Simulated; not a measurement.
**Geometry relaxation of Ge₆₄Li (charge +1) (part 1 of 3)**

- system: Ge₆₄Li (defect cell, 65 atoms in the cell, total charge +1)
- method: DFT, PBEsol, PAW, plane waves

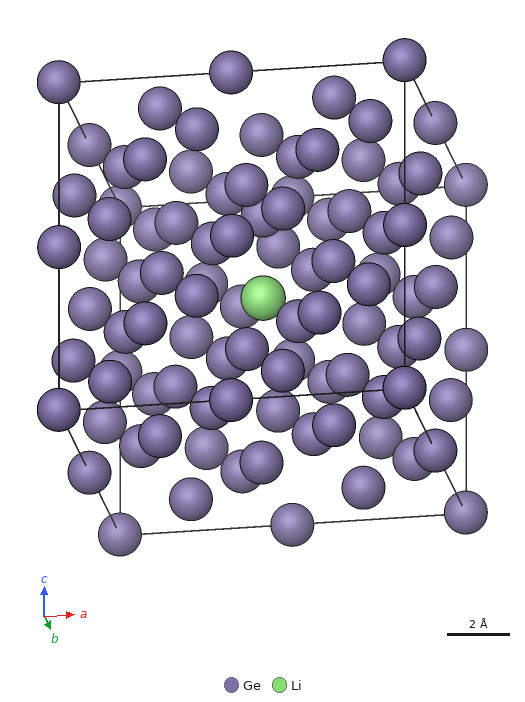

**Figure 1.** The structure as given in the input (spheres-only view of the cell of the calculation, seen at an oblique angle).

## The input
```yaml
crystal:
  lattice:
    - [11.351184, 0.000000, 0.000000]
    - [0.000000, 11.351184, 0.000000]
    - [0.000000, 0.000000, 11.351184]
  atoms:
    - { symbol: Ge, position: [0.999489, 0.999017, 0.002674] }
    - { symbol: Ge, position: [0.000736, 0.999026, 0.499325] }
    - { symbol: Ge, position: [0.999917, 0.499103, 0.001240] }
    - { symbol: Ge, position: [0.001163, 0.499866, 0.501036] }
    - { symbol: Ge, position: [0.497269, 0.002150, 0.000171] }
    - { symbol: Ge, position: [0.500130, 0.001636, 0.501425] }
    - { symbol: Ge, position: [0.497122, 0.499891, 0.998761], spin: 0.154 }
    - { symbol: Ge, position: [0.126276, 0.122125, 0.126839] }
    - { symbol: Ge, position: [0.124099, 0.125364, 0.624755] }
    - { symbol: Ge, position: [0.126251, 0.627989, 0.122788] }
    - { symbol: Ge, position: [0.123146, 0.622884, 0.624297] }
    - { symbol: Ge, position: [0.625205, 0.124388, 0.127815] }
    - { symbol: Ge, position: [0.625918, 0.125003, 0.622927] }
    - { symbol: Ge, position: [0.625821, 0.624365, 0.124202] }
    - { symbol: Ge, position: [0.623489, 0.626352, 0.627188], spin: 0.154 }
    - { symbol: Ge, position: [0.247896, 0.249224, 0.001075] }
    - { symbol: Ge, position: [0.252733, 0.251850, 0.499678] }
    - { symbol: Ge, position: [0.248351, 0.752919, 0.000034] }
    - { symbol: Ge, position: [0.249508, 0.752270, 0.494668] }
    - { symbol: Ge, position: [0.750653, 0.253404, 0.001878] }
    - { symbol: Ge, position: [0.749298, 0.248695, 0.501368] }
    - { symbol: Ge, position: [0.747922, 0.748488, 0.999994] }
    - { symbol: Ge, position: [0.750249, 0.747479, 0.499706] }
    - { symbol: Ge, position: [0.375529, 0.371607, 0.124766] }
    - { symbol: Ge, position: [0.378654, 0.372688, 0.627402], spin: 0.154 }
    - { symbol: Ge, position: [0.375248, 0.874657, 0.122942] }
    - { symbol: Ge, position: [0.373466, 0.877206, 0.627302] }
    - { symbol: Ge, position: [0.872895, 0.374372, 0.125840] }
    - { symbol: Ge, position: [0.874976, 0.375106, 0.627475] }
    - { symbol: Ge, position: [0.872542, 0.875511, 0.127612] }
    - { symbol: Ge, position: [0.872709, 0.878019, 0.623302] }
    - { symbol: Ge, position: [0.249993, 0.000075, 0.250232] }
    - { symbol: Ge, position: [0.248677, 0.000859, 0.751164] }
    - { symbol: Ge, position: [0.248019, 0.501036, 0.247797] }
    - { symbol: Ge, position: [0.251175, 0.498901, 0.746587], spin: 0.154 }
    - { symbol: Ge, position: [0.753127, 0.001202, 0.249521] }
    - { symbol: Ge, position: [0.746570, 0.002418, 0.747133] }
    - { symbol: Ge, position: [0.746017, 0.499616, 0.249867] }
    - { symbol: Ge, position: [0.751072, 0.499682, 0.749259], spin: 0.154 }
    - { symbol: Ge, position: [0.376057, 0.124875, 0.373345] }
    - { symbol: Ge, position: [0.377382, 0.121831, 0.880263] }
    - { symbol: Ge, position: [0.377230, 0.626369, 0.373157], spin: 0.154 }
    - { symbol: Ge, position: [0.376879, 0.622759, 0.874068], spin: 0.154 }
    - { symbol: Ge, position: [0.874099, 0.122430, 0.373962] }
    - { symbol: Ge, position: [0.878062, 0.125812, 0.873318] }
    - { symbol: Ge, position: [0.873025, 0.624495, 0.374263] }
    - { symbol: Ge, position: [0.874064, 0.624987, 0.872235] }
    - { symbol: Ge, position: [0.997513, 0.250926, 0.249014] }
    - { symbol: Ge, position: [0.000603, 0.250558, 0.752558] }
    - { symbol: Ge, position: [0.000032, 0.749963, 0.250849] }
    - { symbol: Ge, position: [0.002244, 0.748503, 0.746513] }
    - { symbol: Ge, position: [0.499120, 0.250769, 0.250322] }
    - { symbol: Ge, position: [0.497480, 0.249974, 0.751027], spin: 0.154 }
    - { symbol: Ge, position: [0.501170, 0.748563, 0.251547] }
    - { symbol: Ge, position: [0.501081, 0.750644, 0.753115], spin: 0.154 }
    - { symbol: Ge, position: [0.126094, 0.376331, 0.375748] }
    - { symbol: Ge, position: [0.123871, 0.374581, 0.878355] }
    - { symbol: Ge, position: [0.120805, 0.871497, 0.374870] }
    - { symbol: Ge, position: [0.122716, 0.875364, 0.878608] }
    - { symbol: Ge, position: [0.624753, 0.375586, 0.374608], spin: 0.154 }
    - { symbol: Ge, position: [0.624470, 0.376148, 0.876270], spin: 0.154 }
    - { symbol: Ge, position: [0.626879, 0.873551, 0.378847] }
    - { symbol: Ge, position: [0.625608, 0.875704, 0.874708] }
    - { symbol: Ge, position: [0.500419, 0.500204, 0.752085], spin: 0.154 }
    - { symbol: Li, position: [0.502366, 0.496927, 0.499385], spin: 0.154 }
  symmetry: { detect: false }
kpoints:
  mp_grid: { grid: [1, 1, 1], shift: [0.25, 0.25, 0.25] }
hamiltonian:
  xc: pbesol
total_charge: 1
magnetization:
  spin_polarized: true
scf:
  occupations: { method: fermi_dirac, width: 0.01 }
relax:
  f_tol: 0.03
  max_steps: 80
  escape_saddle: false
  adjacent_minimum: "off"
output:
  forces: true
  eigenvalues: true
  populations: true
  charged_corrections: { epsilon: 16 }
```

Machine: 1 × NVIDIA H100 80GB HBM3, 11 threads of AMD EPYC, 170 GiB of memory available, shared host.

Launch command:
```bash
dft run in.yaml --threads 11 --pin off --max-ram 161500MiB --runs-dir r --events-out ev --progress --plain --backend cuda --devices 0, --max-vram 75GiB
```

## What the program printed
```
Pseudopotentials: kind: paw
Functional definition: PBEsol
  exchange = pbesol_x
  correlation = pbesol_c
Crystal: 65 atoms, lattice volume = 1462.593 Å³
Basis set: ecut = 420 eV, 28425 PW (Γ), exchange–correlation on 160×160×160 points (8 copies of the dense FFT grid, shifted against one another)
Bands: 541, of which v1, the nominal top of the filled ones, is band 449 counted from 1 (448 counted from 0)
Symmetry: 1 space group operations
k-points: 1
Non-local potential: Ge, projectors of the file, l = 0: 2, l = 1: 2, l = 2: 3, l = 3: 1
Non-local potential: Li, projectors of the file, l = 0: 3, l = 1: 2, l = 2: 1
PAW form: soft (Blöchl's): semilocal exchange-correlation on the pseudo side does not see the compensation charge
PAW frozen core: Ge, regenerated for the run's functional, and the local potential with it (the file was generated under x = pbe(κ = 0.804, μ = 0.2195149727645171), c = pbe(β = 0.06672455060314922))
PAW one-centre angular grid: Ge, 590 points (default); XC on 64 Gauss nodes
PAW one-centre angular grid: Li, 110 points (default); XC on 64 Gauss nodes
Initial density: superposition of atomic densities (chi_scale 0.1, normalization cell, long waves kept (reshape's long-wave potential 0.10 eV rms))
Starting moments: Σ|m| = 2.002 μB on 13 of 65 sites
Initial wavefunctions: pseudopotential atomic-orbital guess
Functional: x = pbesol(κ = 0.804, μ = 0.12345679012345678), c = pbesol(β = 0.046)
iter 1 solved again at ethr=2.62e-3 eV; its pass at ethr=3.10e-3 eV (dr2=2.35e1 eV) is discarded
SCF iter   1: F=—  HF=-272434.629071 eV  |F-HF|=—  |Δ(HF+E_count)|=         —  Δρ=1.89e-2 (↑1.78e-2 ↓1.89e-2)  dr2=2.36e1  dr2_m=6.00e-1  M=0.250 μB ∫|m|=0.279 μB  β_m=0.30  ethr=2.62e-3  ⟨swp⟩=2.0  Hψ=4972  notcnv=0
preconditioner: auto → Resta (q_TF=auto, 2.515 Å⁻¹)  ε∞=2.7  [insulator: Δε(μ)=0.031 eV  Ē_g=22.346 eV  σ=0.010 eV  W_gap=0.65  n_scr=388 (ndim 8)  ℏωp=29.1 eV  f_vac=0.000  D(μ)=37.89/eV (n_scr^D=250)  ε∞_Penn≈2.7]
spin=Collinear: Resta preconditioning applied to the charge; magnetization (m = ρ↑ − ρ↓) channel mixes plain (no charge-response kernel on spin).
SCF iter   2: F=—  HF=-272432.230134 eV  |F-HF|=—  |Δ(HF+E_count)|=    2.40e0  Δρ=1.39e-2 (↑1.32e-2 ↓1.39e-2)  dr2=8.82e0  dr2_m=2.99e-1  M=0.007 μB ∫|m|=0.134 μB  β_m=0.30  ethr=2.62e-3  ⟨swp⟩=3.0  Hψ=1284  notcnv=0
SCF iter   3: F=—  HF=-272431.133391 eV  |F-HF|=—  |Δ(HF+E_count)|=    1.10e0  Δρ=8.99e-3 (↑8.36e-3 ↓8.99e-3)  dr2=3.60e0  dr2_m=1.48e-1  M=0.065 μB ∫|m|=0.118 μB  β_m=0.30  ethr=9.82e-4  ⟨swp⟩=1.0  Hψ=1246  notcnv=0  defer=56
SCF iter   4: F=—  HF=-272430.417300 eV  |F-HF|=—  |Δ(HF+E_count)|=   7.16e-1  Δρ=2.85e-3 (↑2.50e-3 ↓2.85e-3)  dr2=2.54e-1  dr2_m=7.32e-2  M=0.120 μB ∫|m|=0.141 μB  β_m=0.30  ethr=4.01e-4  ⟨swp⟩=3.0  Hψ=1192  notcnv=0  defer=166
SCF iter   5: F=—  HF=-272430.416854 eV  |F-HF|=—  |Δ(HF+E_count)|=   4.46e-4  Δρ=1.91e-3 (↑1.83e-3 ↓1.91e-3)  dr2=9.57e-2  dr2_m=3.65e-2  M=0.069 μB ∫|m|=0.099 μB  β_m=0.30  ethr=2.83e-5  ⟨swp⟩=2.0  Hψ=1070  notcnv=0  defer=166
SCF iter   6: F=—  HF=-272430.424182 eV  |F-HF|=—  |Δ(HF+E_count)|=   7.33e-3  Δρ=1.31e-3 (↑1.31e-3 ↓1.29e-3)  dr2=2.05e-2  dr2_m=1.82e-2  M=0.057 μB ∫|m|=0.083 μB  β_m=0.30  ethr=1.07e-5  ⟨swp⟩=2.0  Hψ=1070  notcnv=0  defer=166
SCF iter   7: F=—  HF=-272430.440167 eV  |F-HF|=—  |Δ(HF+E_count)|=   1.60e-2  Δρ=8.96e-4 (↑8.96e-4 ↓8.60e-4)  dr2=4.91e-3  dr2_m=9.01e-3  M=0.056 μB ∫|m|=0.077 μB  β_m=0.30  ethr=2.28e-6  ⟨swp⟩=2.0  Hψ=1386  notcnv=0  defer=166
SCF iter   8: F=—  HF=-272430.445546 eV  |F-HF|=—  |Δ(HF+E_count)|=   5.38e-3  Δρ=5.99e-4 (↑5.99e-4 ↓5.82e-4)  dr2=9.80e-4  dr2_m=4.49e-3  M=0.045 μB ∫|m|=0.067 μB  β_m=0.30  ethr=5.47e-7  ⟨swp⟩=2.0  Hψ=1832  notcnv=0  defer=166
Mixer restart at iter 8: flushing history
spin-set hold released at iteration 8 (site moments contracting): the magnetisation degrees of freedom join the quasi-Newton model from the next iteration; the mixer history was flushed
SCF iter   9: F=—  HF=-272430.446097 eV  |F-HF|=—  |Δ(HF+E_count)|=   5.50e-4  Δρ=4.23e-4 (↑4.23e-4 ↓4.12e-4)  dr2=4.51e-4  dr2_m=2.24e-3  M=0.042 μB ∫|m|=0.065 μB  β_m=0.65  ethr=1.09e-7  ⟨swp⟩=2.0  Hψ=1814  notcnv=0  defer=166
SCF iter  10: F=—  HF=-272430.447300 eV  |F-HF|=—  |Δ(HF+E_count)|=   1.20e-3  Δρ=1.06e-4 (↑9.61e-5 ↓1.06e-4)  dr2=3.96e-3  dr2_m=9.14e-6  M=0.025 μB ∫|m|=0.064 μB  β_m=0.46  ethr=5.03e-8  ⟨swp⟩=2.0  Hψ=1816  notcnv=0  defer=166
SCF iter  11: F=—  HF=-272430.446980 eV  |F-HF|=—  |Δ(HF+E_count)|=   3.20e-4  Δρ=3.47e-5 (↑3.47e-5 ↓2.11e-5)  dr2=8.31e-5  dr2_m=5.12e-6  M=0.027 μB ∫|m|=0.067 μB  β_m=0.50  ethr=5.03e-8  ⟨swp⟩=2.0  Hψ=1184  notcnv=0  defer=166
SCF iter  12: F=—  HF=-272430.447003 eV  |F-HF|=—  |Δ(HF+E_count)|=   2.28e-5  Δρ=2.69e-5 (↑1.79e-5 ↓2.69e-5)  dr2=2.73e-5  dr2_m=4.76e-6  M=0.025 μB ∫|m|=0.074 μB  β_m=0.62  ethr=9.25e-9  ⟨swp⟩=2.0  Hψ=1062  notcnv=0  defer=166
SCF iter  13: F=—  HF=-272430.447031 eV  |F-HF|=—  |Δ(HF+E_count)|=   2.82e-5  Δρ=2.01e-5 (↑2.01e-5 ↓1.94e-5)  dr2=3.92e-6  dr2_m=4.76e-6  M=0.022 μB ∫|m|=0.088 μB  β_m=0.81  ethr=2.51e-9  ⟨swp⟩=11.0  Hψ=4894  notcnv=0
SCF iter  14: F=—  HF=-272430.447066 eV  |F-HF|=—  |Δ(HF+E_count)|=   3.51e-5  Δρ=2.28e-5 (↑2.17e-5 ↓2.28e-5)  dr2=6.04e-6  dr2_m=6.49e-6  M=0.019 μB ∫|m|=0.116 μB  β_m=0.91  ethr=4.36e-10  ⟨swp⟩=5.0  Hψ=3077  notcnv=0
SCF iter  15: F=—  HF=-272430.447108 eV  |F-HF|=—  |Δ(HF+E_count)|=   4.16e-5  Δρ=2.82e-5 (↑2.71e-5 ↓2.82e-5)  dr2=4.86e-6  dr2_m=1.01e-5  M=0.018 μB ∫|m|=0.151 μB  β_m=0.95  ethr=4.36e-10  ⟨swp⟩=5.0  Hψ=2953  notcnv=0
SCF iter  16: F=-272430.447292 eV  HF=-272430.447246 eV  |F-HF|=4.52e-5  |Δ(HF+E_count)|=   1.39e-4  Δρ=4.27e-5 (↑3.94e-5 ↓4.27e-5)  dr2=3.64e-6  dr2_m=2.22e-5  M=0.020 μB ∫|m|=0.236 μB  β_m=0.66  ethr=4.36e-10  ⟨swp⟩=6.0  Hψ=3808  notcnv=0
SCF iter  17: F=-272430.447568 eV  HF=-272430.447493 eV  |F-HF|=7.50e-5  |Δ(HF+E_count)|=   2.46e-4  Δρ=5.87e-5 (↑5.87e-5 ↓5.15e-5)  dr2=1.44e-5  dr2_m=3.98e-5  M=0.024 μB ∫|m|=0.340 μB  β_m=0.85  ethr=4.06e-10  ⟨swp⟩=6.0  Hψ=3822  notcnv=0
SCF iter  18: F=-272430.448196 eV  HF=-272430.448126 eV  |F-HF|=7.07e-5  |Δ(HF+E_count)|=   6.33e-4  Δρ=7.52e-5 (↑6.09e-5 ↓7.52e-5)  dr2=6.64e-5  dr2_m=5.74e-5  M=0.031 μB ∫|m|=0.530 μB  β_m=0.99  ethr=4.06e-10  ⟨swp⟩=7.0  Hψ=3882  notcnv=0
SCF iter  19: F=-272430.448738 eV  HF=-272430.449067 eV  |F-HF|=3.29e-4  |Δ(HF+E_count)|=   9.41e-4  Δρ=6.43e-5 (↑5.06e-5 ↓6.43e-5)  dr2=4.39e-4  dr2_m=8.34e-6  M=0.029 μB ∫|m|=0.830 μB  β_m=1.00  ethr=4.06e-10  ⟨swp⟩=5.5  Hψ=2960  notcnv=0
at 4 of the mixer's solves, the last at iteration 18, it left a direction of its history that read negative out of its fit and stepped the other way along it
WARN: the starting moments were not kept: 2 of 13 ended reversed and 1 kept their direction, counting a site from 0.1 of the cell's largest site moment. The largest reversed, site 59 (counted from 0, in the order of the report's site_moments_mub), started with +0.154 μB and closes at -2.9e-2 μB in its sphere. The net magnetisation is 2.4e-2 μB in size, at most 0.1 of the 2.002 μB that the starting
relax step   1: F+E_penalty+E_count = -272430.44901234 eV  Δ(F+E_penalty+E_count) = +0.000e0 eV  max|allowed force component| = 2.025e0 eV/Å  Δτ_max = 0.0000 Å  (25 SCF iters, dr2 threshold 2.25e-5 eV, accepted)
Initial density: handed on by an earlier stage of this run
Starting moments: Σ|m| = 2.002 μB on 13 of 65 sites; this step starts from the density that it was given
Initial wavefunctions: those handed on with the density
preconditioner: auto → Resta (q_TF=auto, 2.515 Å⁻¹)  ε∞=2.7  [insulator: Δε(μ)=0.199 eV  Ē_g=22.360 eV  σ=0.010 eV  W_gap=1.00  n_scr=388 (ndim 8)  ℏωp=29.1 eV  f_vac=0.058  D(μ)=0.01/eV (n_scr^D=0)  ε∞_Penn≈2.7]
spin=Collinear: Resta preconditioning applied to the charge; magnetization (m = ρ↑ − ρ↓) channel mixes plain (no charge-response kernel on spin).
WARN: the starting moments were not kept: the SCF closed with an absolute magnetisation of 9.9e-3 μB, where they sum to 2.002 μB in size (13 sites). That is at most 0.1 of that sum. Measured as dr2_m measures the in/out step, that magnetisation stands 1.5e-6 eV from none, at or under the dr2_threshold of 1.0e-4 eV: it is no larger than a step whose dr2_m would equal this threshold. The system may
relax step   2: F+E_penalty+E_count = -272431.78317170 eV  Δ(F+E_penalty+E_count) = -1.334e0 eV  max|allowed force component| = 7.062e-1 eV/Å  Δτ_max = 0.1903 Å  (10 SCF iters, dr2 threshold 1.00e-4 eV, accepted)
preconditioner: auto → Resta (q_TF=auto, 2.515 Å⁻¹)  ε∞=2.7  [insulator: Δε(μ)=0.214 eV  Ē_g=22.360 eV  σ=0.010 eV  W_gap=1.00  n_scr=388 (ndim 8)  ℏωp=29.1 eV  f_vac=0.058  D(μ)=0.01/eV (n_scr^D=0)  ε∞_Penn≈2.7]
spin=Collinear: Resta preconditioning applied to the charge; magnetization (m = ρ↑ − ρ↓) channel mixes plain (no charge-response kernel on spin).
the starting moments were not kept: the SCF closed with an absolute magnetisation of 1.3e-3 μB, where they sum to 2.002 μB in size (13 sites). That is at most 0.1 of that sum. Measured as dr2_m measures the in/out step, that magnetisation stands 2.7e-8 eV from none, at or under the dr2_threshold of 3.1e-5 eV: it is no larger than a step whose dr2_m would equal this threshold.
```
